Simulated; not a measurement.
Ca$_{3}$BF

```cif
data_structure
_symmetry_space_group_name_H-M 'P 1'
_symmetry_Int_Tables_number 1
_cell_length_a 4.5513
_cell_length_b 4.5513
_cell_length_c 4.5513
_cell_angle_alpha 90.000
_cell_angle_beta 90.000
_cell_angle_gamma 90.000
_cell_volume 94.28
loop_
_atom_site_label
_atom_site_type_symbol
_atom_site_fract_x
_atom_site_fract_y
_atom_site_fract_z
_atom_site_occupancy
B1 B 0.50000 0.50000 0.50000 1
Ca1 Ca 0.50000 0.00000 0.00000 1
Ca2 Ca 0.00000 0.50000 0.00000 1
Ca3 Ca 0.00000 0.00000 0.50000 1
F1 F 0.00000 0.00000 0.00000 1
```

Space group Pm-3m; built by placing these elements on a known structure type; computed pressure about 3 GPa in this cell.

All numbers below come from DFT, PAW plane waves, r2SCAN.

In a PAW calculation such maps are meaningful between the atoms, not at the nuclei.

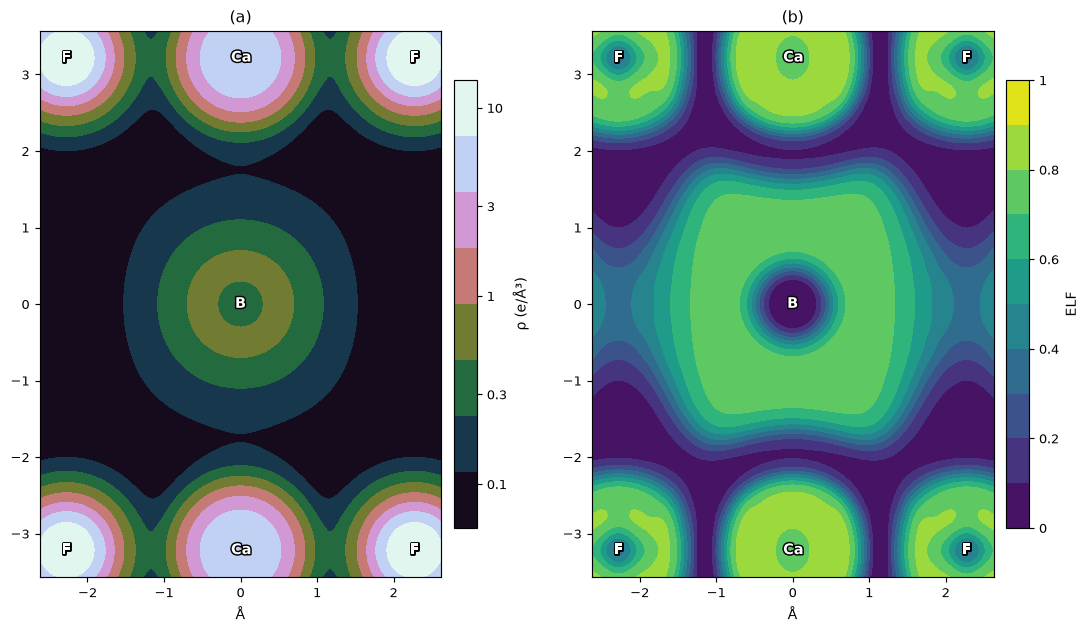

Figure 1. (a) valence electron density; (b) ELF on the (110) plane of the conventional cell.

What do the fields say about this system?

The plane passes through B, Ca and F nuclei. Ca–F (2.28 Å): ρ is about 0.27 e/Å³ halfway; the ELF peaks at about 0.80 in the valence shell of F, 0.6 Å from its nucleus, and drops to about 0 between the two atoms: no shared electron pair shows on this line. Ca–B (3.22 Å): the density is about 0.12 e/Å³ at the midpoint; the ELF peaks at about 0.80 in the valence shell of B, 1.0 Å from its nucleus, and is about 0.45 at the midpoint. Between the atoms the lowest density in this plane is 0.06 e/Å³. The features right at Ca lie inside the PAW spheres, where the map follows smoothed inner orbitals and isn't to be read closely.

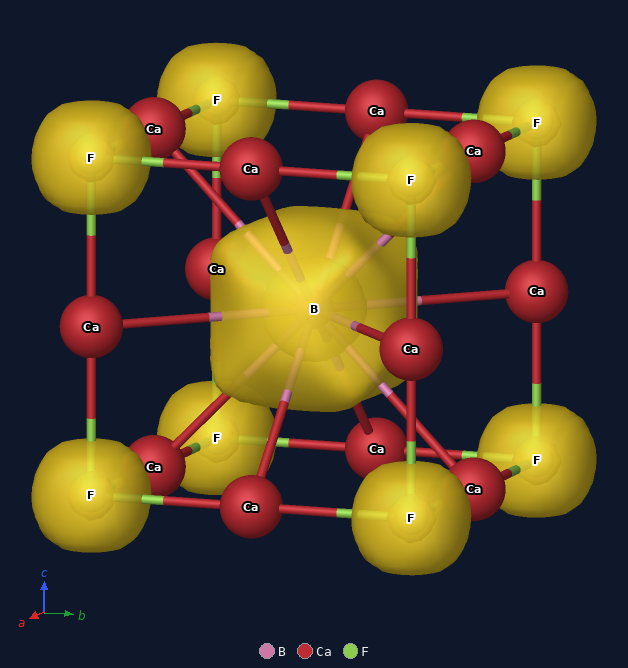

Figure 2. Isosurface of the electron localisation function at 0.7 (yellow), seen slightly off an axis. Core shells and regions of very low density are left out. Sticks mark near contacts.

Describe the localisation domains.

At this value the surface marks out one region wrapped around B (its valence shell) and one region wrapped around F (its valence shell), counted in one cell of 5 atoms. Regions shared between cells count once.

How much charge does the calculation move between the atoms?

Electrons move from Ca towards B and F. Bader charges: B −2.74, Ca +1.21 and F −0.90 e.

Does the calculation give a band gap?

It is metallic or semimetallic at this level of theory: no gap opens.

Cost: the run behind this (5 atoms in its input) took 47 s of wall time on one thread of Arm Neoverse V1, with a peak memory of 0.61 GiB. Command: `dft run input.yaml --threads 1 --pin off --max-ram 2560MiB --backend cpu --events-out ev --progress --plain --runs-dir out`. The host was shared, so the time is rough. The program was a development build.
